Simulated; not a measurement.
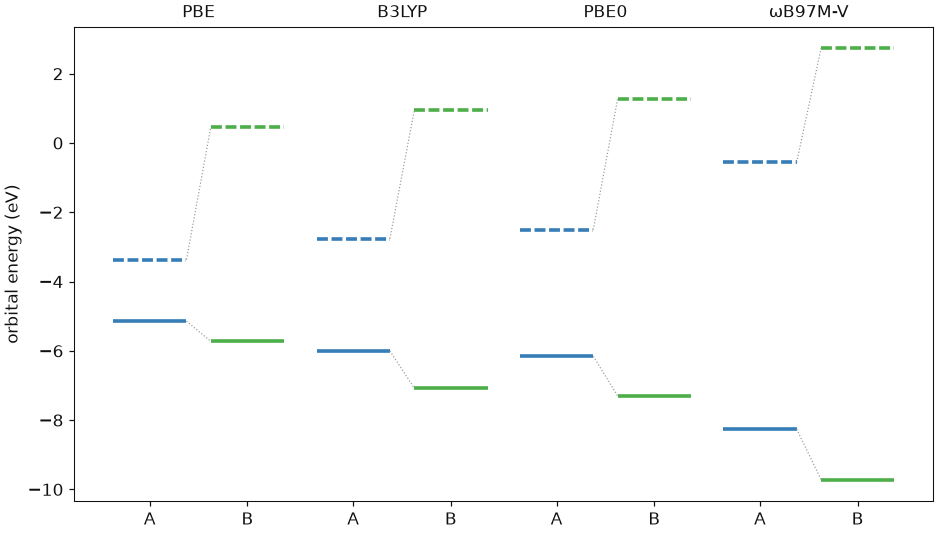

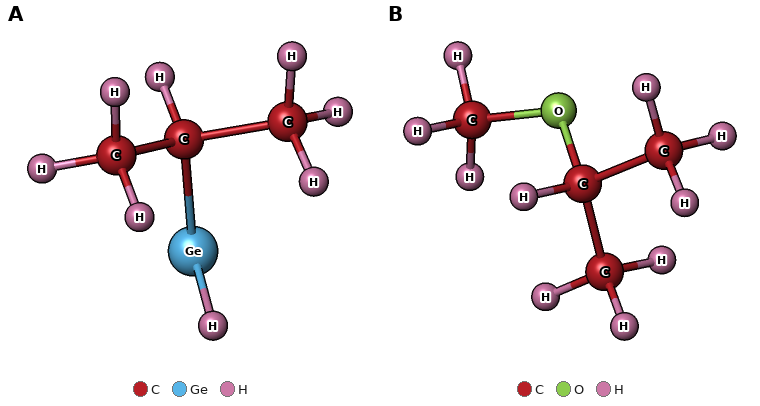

One change: A, C₃H₈Ge (SMILES C[CH](C)[GeH]), becomes B, C₄H₁₀O (SMILES COC(C)C). GeH on C is replaced by CH₃O (bound through O). HOMO (solid) and LUMO (dashed) computed in def2-TZVPP at PBE0-D4/def2-TZVP geometries, both minima by their frequencies, gas phase. Empty levels above zero depend strongly on the basis.

Q: What does the change do to HOMO and LUMO?

A: PBE: the HOMO falls by 0.59 eV, the LUMO rises by 3.84 eV, and the separation goes from 1.78 to 6.20 eV. B3LYP: the HOMO falls by 1.07 eV, the LUMO rises by 3.70 eV, and the separation goes from 3.24 to 8.02 eV. PBE0: the HOMO falls by 1.14 eV, the LUMO rises by 3.79 eV, and the separation goes from 3.65 to 8.58 eV. ωB97M-V: the HOMO falls by 1.46 eV, the LUMO rises by 3.29 eV, and the separation goes from 7.71 to 12.45 eV.

Q: Do the functionals agree on the effect?

A: They agree on the direction for both levels; the HOMO shift lies between −1.46 and −0.59 eV and the LUMO shift between 3.29 and 3.84 eV, while the separations themselves differ by up to 6.3 eV between functionals.

Caveats: one conformer of each flexible molecule.
